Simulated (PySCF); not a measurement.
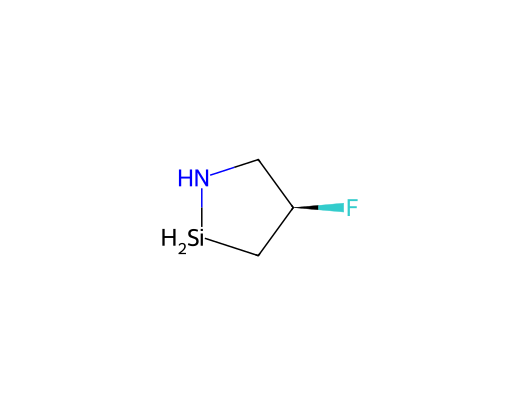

The picture comes from a calculation with PySCF.

Skeletal drawing of a molecule.

**Give its SMILES.**

F[C@@H]1CN[SiH2]C1

**Give the formula, hydrogens included.**

C3H8FNSi.

**An optimisation with PBE0-D3(BJ)/def2-SVP gave a structure of which point group?**

C1.

The PBE0-D3(BJ)/def2-SVP geometry optimisation behind this (14 atoms in its input) took 69 s on one thread (processor not recorded).
